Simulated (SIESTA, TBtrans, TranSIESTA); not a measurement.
# Green-function transport: 4 layers of W in Li(100), on the host's in-plane sites, part 3 of 5

Wanted: T(E) and the current-voltage curve of 4 layers of W in Li(100), on the host's in-plane sites. The current runs along the third cell vector; the first and last atoms are layers of the leads.

SIESTA 5.4.2, TranSIESTA 5.4.2 and TBtrans 5.4.2; PBEsol, numerical atomic orbitals (SZP), PseudoDojo norm-conserving files converted to PSML; Green functions with half-infinite leads (the session's first sound run).

So far, transmission at the Fermi level: step 4 (T(E) at 0 V, case first run) 0.811. Also open channels of the lead: step 4 1.23.

## Step 6: Transmission and current under bias, case first run, bias 0.1 V

This step: PBEsol, numerical atomic orbitals (SZP), PseudoDojo norm-conserving files converted to PSML; open system by non-equilibrium Green functions (TBtrans 5.4.2).

The transmission is formed anew from the Hamiltonian under bias, and the current is its integral weighted by the difference of the leads' Fermi functions.

The input, TBT.fdf:

```
TS.Voltage 0.1 eV
%block TBT.k
  14 0 0 0.0
  0 14 0 0.0
  0 0 1 0.0
%endblock TBT.k
%block TBT.Contour.line
  from -1.02 eV to 1.02 eV
  delta 0.04 eV
  method mid-rule
%endblock TBT.Contour.line
TBT.T.Bulk true
TBT.DOS.Gf true
TBT.T.Eig 0
TBT.Elecs.Eta 0.0001 eV
%include DEV.fdf
```

Started as:

```bash
> OMP_NUM_THREADS=1 mpirun -n 4 tbtrans TBT.fdf > main.tbt0.1.out
```

Output:

```text
[set-up: chosen lines alone; mixer, timer, moment and ruler lines and repeats of a warning are left out throughout]
                           *  WELCOME TO TBtrans  *
reinit: Reading from file TBT.fdf
reinit: System Label: DEV
tbt: Number of transport k-points = 100
tbt: Electronic temperature (reference)             =  300.0000 K
tbt: Voltage                                        =    0.1000 Volts
tbt:           >> Electrodes <<
tbt: >> Left
tbt:   Chemical shift                               =    0.050000 eV
tbt:   Electronic temperature                       =  300.000000 K
tbt:   Electrode self-energy imaginary Eta          =  0.1000E-03 eV
tbt: >> Right
tbt:   Chemical shift                               =   -0.050000 eV
tbt:   Electronic temperature                       =  300.000000 K
tbt:   Electrode self-energy imaginary Eta          =  0.1000E-03 eV
ts:              >> TBtrans contour <<
 Left principal cell is extending out with 64 elements:
    Atom 4 connects with atom 1
    Orbital 19 connects with orbital 4
    Hamiltonian value: |H(19,1984)|@R=2 =  0.228E-02 eV
    Overlap          :  S(19,1984)|@R=2 = -0.667E-05
 Right principal cell is extending out with 64 elements:
    Atom 1 connects with atom 4
    Orbital 4 connects with orbital 19
    Hamiltonian value: |H(4,2959)|@R=-2 =  0.228E-02 eV
    Overlap          :  S(4,2959)|@R=-2 = -0.667E-05
Region (8): [A]-device
  [ 5 -- 12 ]
  [ 1 -- 4 ]
  [ 13 -- 16 ]
Region (2): [TRI] device region
tbt: [memory] sum of electrode and sparse: 2.252 MB
tbt: Estimated file size of DEV.TBT.nc: 2.245 MB
[...]
Currents (ensure entire Fermi function window):
Left -> Right, V [V] / I [A]: 0.100000     V / 0.311142E-05 A
Left -> Right, V [V] / P [W]: 0.100000     V / -.152951E-06 W
```

The job ended after 4.9 s (4 MPI ranks of Arm Neoverse V1, shared host; peak memory 0.17 GiB).

This step gave:

```yaml
transmission_at_the_fermi_level: 0.8108
current: 6.22e-6 A, both spins
```

One spin; bias 0.1 V. The transmission by energy, zero at the mean Fermi level:

```
energy (eV)  transmission
     -1.000         0.522
     -0.920         0.529
     -0.800         0.557
     -0.720         0.580
     -0.640         0.606
     -0.600         0.601
     -0.520         0.513
     -0.400         0.571
     -0.320         0.592
     -0.200         0.671
     -0.120         0.759
      0.000         0.811
      0.080         0.869
      0.120         0.798
      0.200         0.747
      0.320         0.718
      0.400         0.666
      0.480         0.615
      0.600         0.448
      0.720         0.390
      0.800         0.345
      0.880         0.308
      1.000         0.329
```

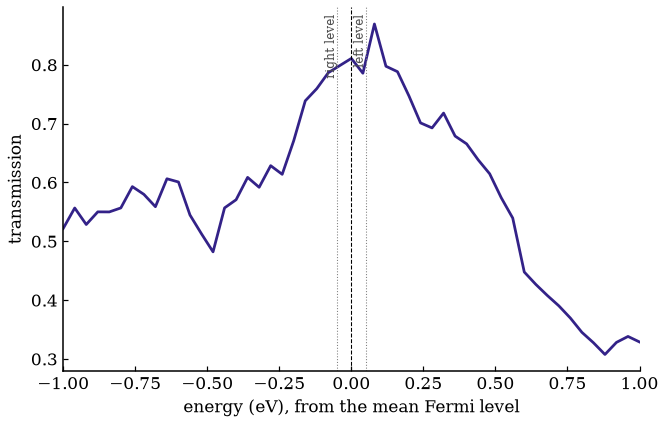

Transmission against energy.

The current is 6.22 μA for both spins, so I/V is 0.803 G0. TBtrans prints one spin, half of that. By hand: Landauer's sum over the window from -0.05 to 0.05 eV: T at five even points is 0.796, 0.803, 0.811, 0.795, 0.807, Simpson's rule gives a mean of 0.801, and I ≈ 77.48 µS × 0.801 × 0.1 V = 6.21 μA, with sharp Fermi edges.

## Step 7: Self-consistent junction under bias, case first run, bias 0.2 V

This step: PBEsol, numerical atomic orbitals (SZP), PseudoDojo norm-conserving files converted to PSML; open system by non-equilibrium Green functions (TranSIESTA 5.4.2).

The bias moves on to 0.2 V from the last converged density.

The input, DEV.fdf:

```
SystemLabel DEV
NumberOfAtoms 16
NumberOfSpecies 2
%block ChemicalSpeciesLabel
  1 3 Li
  2 74 W
%endblock ChemicalSpeciesLabel
LatticeConstant 1.0 Ang
%block LatticeVectors
  3.440000 0.000000 0.000000
  0.000000 3.440000 0.000000
  0.000000 0.000000 26.074936
%endblock LatticeVectors
AtomicCoordinatesFormat Ang
%block AtomicCoordinatesAndAtomicSpecies
  0.000000 0.000000 0.860000 1
  1.720000 1.720000 2.580000 1
  0.000000 0.000000 4.300000 1
  1.720000 1.720000 6.020000 1
  0.000000 0.000000 7.740000 1
  1.720000 1.720000 9.460000 1
  0.000000 0.000000 10.999367 2
  1.720000 1.720000 12.358101 2
  0.000000 0.000000 13.716835 2
  1.720000 1.720000 15.075569 2
  0.000000 0.000000 16.614936 1
  1.720000 1.720000 18.334936 1
  0.000000 0.000000 20.054936 1
  1.720000 1.720000 21.774936 1
  0.000000 0.000000 23.494936 1
  1.720000 1.720000 25.214936 1
%endblock AtomicCoordinatesAndAtomicSpecies
XC.Functional GGA
XC.Authors PBEsol
PAO.BasisSize SZP
PAO.EnergyShift 0.01 Ry
PAO.SplitNorm 0.15
Mesh.Cutoff 300 Ry
ElectronicTemperature 300 K
Spin non-polarized
MaxSCFIterations 120
SCF.MustConverge true
SCF.DM.Tolerance 0.002
SCF.H.Tolerance 0.03 eV
TS.SCF.DM.Tolerance 0.0001
TS.SCF.H.Tolerance 3.675e-04 Ry
SCF.Mixer.Method Pulay
SCF.Mixer.Weight 0.05
SCF.Mixer.History 4
WriteMullikenPop 1
PAO.Polarization.NonPerturbative true
%block kgrid.MonkhorstPack
  8 0 0 0.0
  0 8 0 0.0
  0 0 2 0.0
%endblock kgrid.MonkhorstPack
%block TS.Elecs
  Left
  Right
%endblock TS.Elecs
%block TS.Elec.Left
  HS ELEC.TSHS
  DM-init bulk
  chemical-potential Left
  semi-inf-direction -A3
  electrode-position 1
  bulk true
  Eta 0.0001 eV
  Out-of-core true
  tbt.Out-of-core false
%endblock TS.Elec.Left
%block TS.Elec.Right
  HS ELEC.TSHS
  DM-init bulk
  chemical-potential Right
  semi-inf-direction +A3
  electrode-position end -1
  bulk true
  Eta 0.0001 eV
  Out-of-core true
  tbt.Out-of-core false
%endblock TS.Elec.Right
%block TS.ChemPots
  Left
  Right
%endblock TS.ChemPots
%block TS.ChemPot.Left
  mu V/2
  contour.eq
    begin
      C-Left
      T-Left
    end
%endblock TS.ChemPot.Left
%block TS.Contour.C-Left
  part circle
  from -100.0 eV + V/2 to -10 kT + V/2
  points 40
  method g-legendre
%endblock TS.Contour.C-Left
%block TS.Contour.T-Left
  part tail
  from prev to inf
  points 10
  method g-fermi
%endblock TS.Contour.T-Left
%block TS.ChemPot.Right
  mu -V/2
  contour.eq
    begin
      C-Right
      T-Right
    end
%endblock TS.ChemPot.Right
%block TS.Contour.C-Right
  part circle
  from -100.0 eV - V/2 to -10 kT - V/2
  points 40
  method g-legendre
%endblock TS.Contour.C-Right
%block TS.Contour.T-Right
  part tail
  from prev to inf
  points 10
  method g-fermi
%endblock TS.Contour.T-Right
TS.Elecs.Neglect.Principal true
TS.Contours.Eq.Pole 2.5 eV
%block TS.Contours.nEq
  neq
%endblock TS.Contours.nEq
%block TS.Contour.nEq.neq
  part line
  from -|V|/2 - 5 kT to |V|/2 + 5 kT
  delta 0.02 eV
  method mid-rule
%endblock TS.Contour.nEq.neq
Diag.ParallelOverK true
SaveElectrostaticPotential true
DM.UseSaveDM true
SolutionMethod transiesta
TS.Voltage 0.2 eV
TS.SCF.dQ.Converge false
TS.Contours.nEq.Eta 0.005 eV
```

Started as:

```bash
> OMP_NUM_THREADS=1 mpirun -n 4 siesta DEV.fdf > main.scf0.2.out
```

Output:

```text
[...]
initatomlists: Number of atoms, orbitals, and projectors:     16   112   224
siesta: k-grid: Number of k-points = 77
ts: Voltage                                         =    0.2000 Volts
Attempting to read DM, EDM from TSDE file... Succeeded...
InitMesh: MESH = 36 x 36 x 288 = 373248
[...]
iscf     Eharris(eV)        E_KS(eV)     FreeEng(eV)     dDmax    Ef(eV) dHmax(eV)
[...]
ts-scf:   33   -10722.355481   -10722.359308   -10722.359308  0.000043 -6.097981  0.011927
ts-q:    67.479    11.397     0.557    11.397     0.576  0.854E-02
[...]
ts-scf:   35   -10722.355985   -10722.357814   -10722.357814  0.000163 -6.097981  0.005043
ts-q:    67.479    11.397     0.557    11.397     0.576  0.869E-02
ts-scf:   36   -10722.358971   -10722.358370   -10722.358370  0.000070 -6.097981  0.004008
[...]
SCF Convergence by DM+H criterion
max |DM_out - DM_in|         :     0.0000698965
max |H_out - H_in|      (eV) :     0.0040075127
     Q(TS) - Q(dev)          :     0.0086899029
SCF cycle converged after 36 iterations
Total charge                  [Q]  :     92.00869
Excess charge                [dQ]  :  8.68990E-03
siesta:         Total =  -10578.918270
siesta:         Fermi =      -6.097981
Job completed
```

The job ended after 95 s (4 MPI ranks; peak memory 0.87 GiB).

The potential energy less that at 0 V, bias 0.2 V oscillates, so the rows of the table below give means over windows of 2.5 Å about each position, cut where the curve ends. Its maxima inside the range that stand out by 2 % of the span (Å: eV): 6.2: 0.110, 12.4: 0.0331, 14.4: 0.0331, 21.9: -0.0958. Its minima: 4.2: 0.0930, 10.3: 0.0117, 13.7: 0.0156, 19.8: -0.11.

Electrostatic, planar mean. The potential energy less that at 0 V, bias 0.2 V by z; means over each step:

```
z (Å)  potential energy less that at 0 V, bias 0.2 V (eV)
  0.0                                              0.0990
  2.5                                              0.0958
  5.0                                              0.0989
  7.5                                              0.0721
 10.0                                              0.0165
 12.5                                              0.0254
 15.0                                             0.00982
 17.5                                             -0.0447
 20.0                                              -0.103
 22.5                                             -0.0965
 25.0                                             -0.0990
```

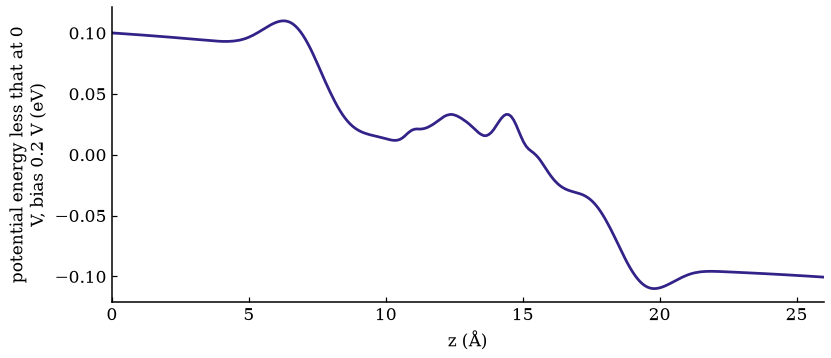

Potential energy less that at 0 V, bias 0.2 V, plotted against z.

The open region is not held to a fixed charge; it ends 0.0087 electron over neutrality, which is small. Over a third of the bias falls in the electrode layers or within 2 Å of them; a longer scattering region was not tried.

## Step 8: Transmission and current under bias, case first run, bias 0.2 V

This step: PBEsol, numerical atomic orbitals (SZP), PseudoDojo norm-conserving files converted to PSML; open system by non-equilibrium Green functions (TBtrans 5.4.2).

TBT.fdf: that of step 6 with these lines changed.

```diff
@@ -1,2 +1,2 @@
-TS.Voltage 0.1 eV
+TS.Voltage 0.2 eV
 %block TBT.k
```

Started as:

```bash
> OMP_NUM_THREADS=1 mpirun -n 4 tbtrans TBT.fdf > main.tbt0.2.out
```

Output:

```text
[set-up: chosen lines alone; mixer, timer, moment and ruler lines and repeats of a warning are left out throughout]
                           *  WELCOME TO TBtrans  *
reinit: Reading from file TBT.fdf
reinit: System Label: DEV
tbt: Number of transport k-points = 100
tbt: Electronic temperature (reference)             =  300.0000 K
tbt: Voltage                                        =    0.2000 Volts
tbt:           >> Electrodes <<
tbt: >> Left
tbt:   Chemical shift                               =    0.100000 eV
[...]
Overlap          :  S(19,1984)|@R=2 = -0.667E-05
 Right principal cell is extending out with 64 elements:
    Atom 1 connects with atom 4
    Orbital 4 connects with orbital 19
    Hamiltonian value: |H(4,2959)|@R=-2 =  0.228E-02 eV
    Overlap          :  S(4,2959)|@R=-2 = -0.667E-05
Region (8): [A]-device
  [ 5 -- 12 ]
  [ 1 -- 4 ]
  [ 13 -- 16 ]
Region (2): [TRI] device region
tbt: [memory] sum of electrode and sparse: 2.252 MB
tbt: Estimated file size of DEV.TBT.nc: 2.245 MB
[...]
Currents (ensure entire Fermi function window):
Left -> Right, V [V] / I [A]: 0.200000     V / 0.618958E-05 A
Left -> Right, V [V] / P [W]: 0.200000     V / -.604450E-06 W
```

The job ended after 4.9 s (4 MPI ranks; peak memory 0.18 GiB).

One spin; bias 0.2 V. Table of transmission by energy, zero at the mean Fermi level:

```csv
energy (eV),transmission
-1.000,0.539
-0.880,0.536
-0.760,0.550
-0.640,0.562
-0.600,0.609
-0.520,0.520
-0.400,0.559
-0.360,0.610
-0.280,0.621
-0.160,0.725
-0.040,0.795
0.000,0.806
0.040,0.805
0.080,0.847
0.160,0.800
0.280,0.660
0.400,0.630
0.520,0.575
0.640,0.431
0.760,0.351
0.880,0.313
1.000,0.317
```

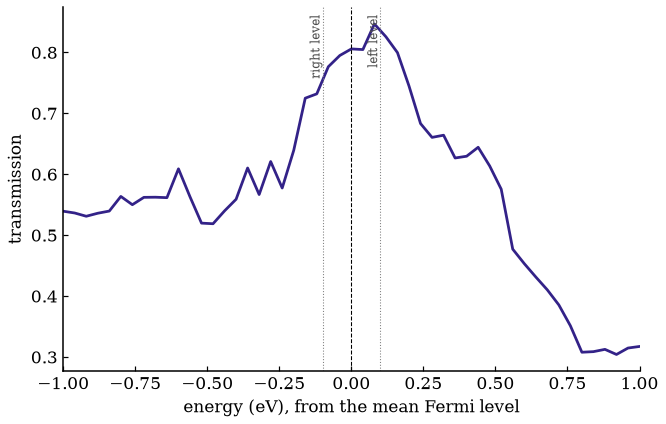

Transmission, plotted against energy.

The current is 12.4 μA for both spins, so I/V is 0.799 G0. TBtrans prints one spin, half of that.

## Step 9: Self-consistent junction under bias, case first run, bias 0.3 V

This step: PBEsol, numerical atomic orbitals (SZP), PseudoDojo norm-conserving files converted to PSML; open system by non-equilibrium Green functions (TranSIESTA 5.4.2).

The bias moves on to 0.3 V from the last converged density.

DEV.fdf: that of step 7 with these lines changed.

```diff
@@ -141,3 +141,3 @@
 SolutionMethod transiesta
-TS.Voltage 0.2 eV
+TS.Voltage 0.3 eV
 TS.SCF.dQ.Converge false
```

Started as:

```bash
> OMP_NUM_THREADS=1 mpirun -n 4 siesta DEV.fdf > main.scf0.3.out
```

Output:

```text
[...]
initatomlists: Number of atoms, orbitals, and projectors:     16   112   224
siesta: k-grid: Number of k-points = 77
ts: Voltage                                         =    0.3000 Volts
Attempting to read DM, EDM from TSDE file... Succeeded...
InitMesh: MESH = 36 x 36 x 288 = 373248
[...]
iscf     Eharris(eV)        E_KS(eV)     FreeEng(eV)     dDmax    Ef(eV) dHmax(eV)
[...]
ts-scf:   19   -10722.268212   -10722.263834   -10722.263834  0.000390 -6.097981  0.007889
ts-q:    67.488    11.397     0.547    11.397     0.577  0.881E-02
[...]
ts-scf:   21   -10722.267110   -10722.267051   -10722.267051  0.000055 -6.097981  0.007161
ts-q:    67.488    11.397     0.547    11.397     0.577  0.867E-02
ts-scf:   22   -10722.264028   -10722.265591   -10722.265591  0.000016 -6.097981  0.003070
[...]
SCF Convergence by DM+H criterion
max |DM_out - DM_in|         :     0.0000164881
max |H_out - H_in|      (eV) :     0.0030698766
     Q(TS) - Q(dev)          :     0.0086741825
SCF cycle converged after 22 iterations
Total charge                  [Q]  :     92.00867
Excess charge                [dQ]  :  8.67418E-03
siesta:         Total =  -10578.825491
siesta:         Fermi =      -6.097981
Job completed
```

Wall time 62 s (4 MPI ranks); peak memory 0.87 GiB.

The potential energy less that at 0 V, bias 0.3 V oscillates, so the rows of the table below give means over windows of 2.5 Å about each position, cut where the curve ends. Its maxima inside the range that stand out by 2 % of the span (Å: eV): 6.2: 0.167, 12.4: 0.0555, 14.4: 0.0642, 21.7: -0.142. Its minima: 4.1: 0.140, 10.3: -0.00386, 13.6: 0.0329, 19.7: -0.163.

Electrostatic, planar mean. The potential energy less that at 0 V, bias 0.3 V by z; means over each step:

```csv
z (Å),"potential energy less that at 0 V, bias 0.3 V (eV)"
0.0,0.148
2.5,0.144
5.0,0.150
7.5,0.101
10.0,0.00965
12.5,0.0442
15.0,0.0191
17.5,-0.0719
20.0,-0.153
22.5,-0.144
25.0,-0.148
```

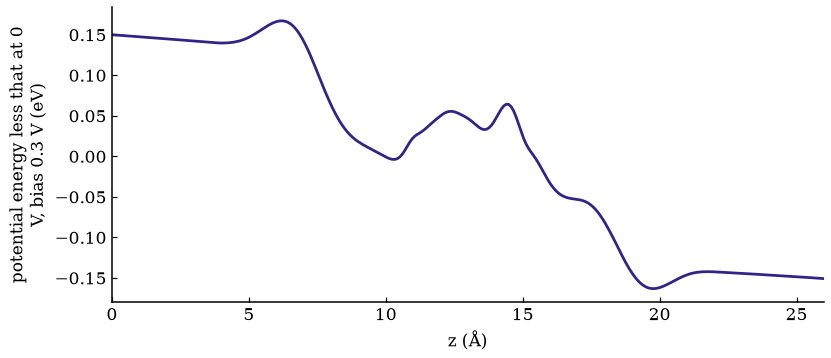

Potential energy less that at 0 V, bias 0.3 V against z.

The open region is not held to a fixed charge; it ends 0.0087 electron over neutrality, which is small. Over a third of the bias falls in the electrode layers or within 2 Å of them; a longer scattering region was not tried.

## Step 10: Transmission and current under bias, case first run, bias 0.3 V

This step: PBEsol, numerical atomic orbitals (SZP), PseudoDojo norm-conserving files converted to PSML; open system by non-equilibrium Green functions (TBtrans 5.4.2).

TBT.fdf: that of step 8 with these lines changed.

```diff
@@ -1,2 +1,2 @@
-TS.Voltage 0.2 eV
+TS.Voltage 0.3 eV
 %block TBT.k
```

Started as:

```bash
> OMP_NUM_THREADS=1 mpirun -n 4 tbtrans TBT.fdf > main.tbt0.3.out
```

Output:

```text
[set-up: chosen lines alone; mixer, timer, moment and ruler lines and repeats of a warning are left out throughout]
                           *  WELCOME TO TBtrans  *
reinit: Reading from file TBT.fdf
reinit: System Label: DEV
tbt: Number of transport k-points = 100
tbt: Electronic temperature (reference)             =  300.0000 K
tbt: Voltage                                        =    0.3000 Volts
tbt:           >> Electrodes <<
tbt: >> Left
tbt:   Chemical shift                               =    0.150000 eV
[...]
Overlap          :  S(19,1984)|@R=2 = -0.667E-05
 Right principal cell is extending out with 64 elements:
    Atom 1 connects with atom 4
    Orbital 4 connects with orbital 19
    Hamiltonian value: |H(4,2959)|@R=-2 =  0.228E-02 eV
    Overlap          :  S(4,2959)|@R=-2 = -0.667E-05
Region (8): [A]-device
  [ 5 -- 12 ]
  [ 1 -- 4 ]
  [ 13 -- 16 ]
Region (2): [TRI] device region
tbt: [memory] sum of electrode and sparse: 2.252 MB
tbt: Estimated file size of DEV.TBT.nc: 2.245 MB
[...]
Currents (ensure entire Fermi function window):
Left -> Right, V [V] / I [A]: 0.300000     V / 0.895958E-05 A
Left -> Right, V [V] / P [W]: 0.300000     V / -.131160E-05 W
```

Wall time 5 s (4 MPI ranks); peak memory 0.18 GiB.

One spin; bias 0.3 V. Transmission against energy, zero at the mean Fermi level:

```
energy (eV)  transmission
     -1.000         0.529
     -0.840         0.576
     -0.800         0.554
     -0.600         0.572
     -0.400         0.551
     -0.360         0.602
     -0.200         0.636
      0.000         0.798
      0.120         0.826
      0.200         0.712
      0.400         0.615
      0.600         0.447
      0.800         0.299
      1.000         0.317
```

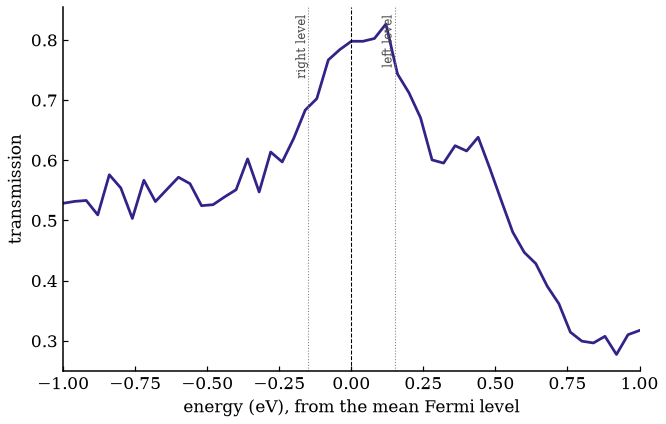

Transmission against energy.

The current is 17.9 μA for both spins, so I/V is 0.771 G0. TBtrans prints one spin, half of that. By hand: Landauer's sum over the window from -0.15 to 0.15 eV: T at five even points is 0.688, 0.769, 0.798, 0.802, 0.764, Simpson's rule gives a mean of 0.778, and I ≈ 77.48 µS × 0.778 × 0.3 V = 18.1 μA, with sharp Fermi edges.

## Step 11: The I-V curve, case first run

This step: PBEsol, numerical atomic orbitals (SZP), PseudoDojo norm-conserving files converted to PSML; open system by non-equilibrium Green functions (SIESTA post-processed).

The currents of all voltages are gathered, beside the estimate that a fixed zero-bias T(E) would give.

The current through one cell, both spins by bias:

```
bias (V)  self-consistent (μA)  from the zero-bias transmission (μA)
   0.000                     0                                     0
   0.100                  6.22                                  6.31
   0.200                  12.4                                  12.6
   0.300                  17.9                                  18.6
```

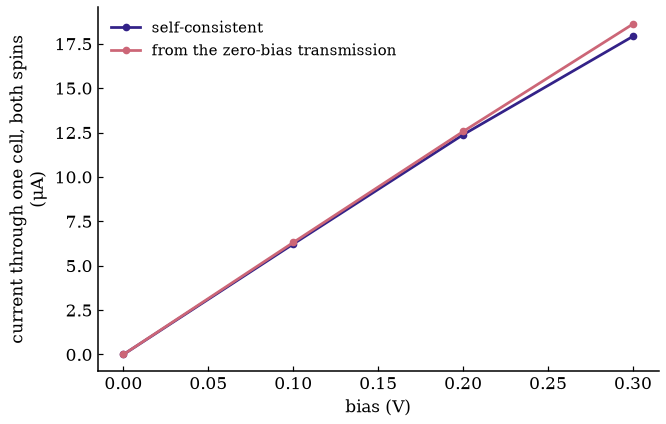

Current through one cell, both spins against bias.

(Part 3 of 5 ends here.)

[Logs are printed without paths, hosts, clocks, repeated set-up lines and the standing remarks that a program may print on its own settings, such as how far it seeks lower states.]

[Hosts, paths, dates, database ids (printed as entryN), source tags and the programs' standing remarks are cut or masked in the printed files.]

[The hand estimate by Mott's formula is printed only where it lies within 25 % of the full integral.]
